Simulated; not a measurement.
```
CELL_PARAMETERS angstrom
3.84020 0.00000 0.00000
0.00000 3.84020 0.00000
0.00000 0.00000 3.32030
ATOMIC_POSITIONS crystal
Pa 0.00000 0.00000 0.00000
Pa 0.50000 0.50000 0.50000
```

Space group I4/mmm; a generated structure, not necessarily the stable one; built by placing these elements on a known structure type; computed without spin polarisation.

Theory: DFT PBE, scalar-relativistic, plane waves, PAW.

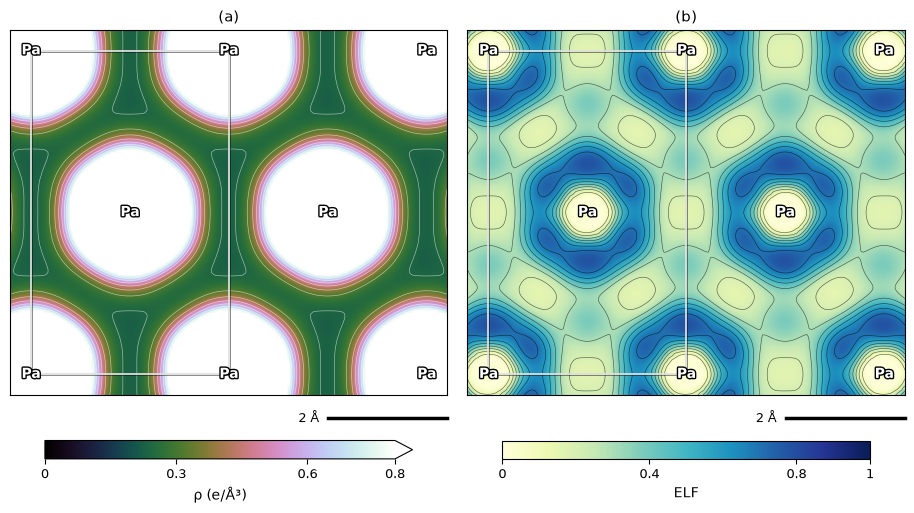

Pa. (a) valence pseudo-density; (b) electron localisation function on the (11̄0) plane of the conventional cell.

### Read the bonding off the picture.

- The section cuts through Pa sites.
- Pa–Pa (3.18 Å): ρ is about 0.25 e/Å³ halfway; the ELF is about 0.15 at the midpoint; no shared electron pair shows on this line.
- Pa–Pa (3.32 Å): the density is about 0.23 e/Å³ at the midpoint; the ELF is about 0.15 at the midpoint (no localised pair shows between them).
- Between the atoms the lowest density in this plane is 0.23 e/Å³.
- The features right at Pa lie inside the PAW spheres, where the map follows smoothed inner orbitals and isn't to be read closely.

### Does the calculation give a band gap?

It is metallic or semimetallic at this level of theory: no gap opens.

The PBE single point behind this took 4.9 s of wall time on 2 threads of Arm Neoverse V2, with a peak memory of 0.45 GiB. The command was `dft run input.yaml --threads 2 --pin off --max-ram 5120MiB --backend cpu --events-out ev --progress --plain --runs-dir out`. The host was shared with other jobs. The program was a development build.
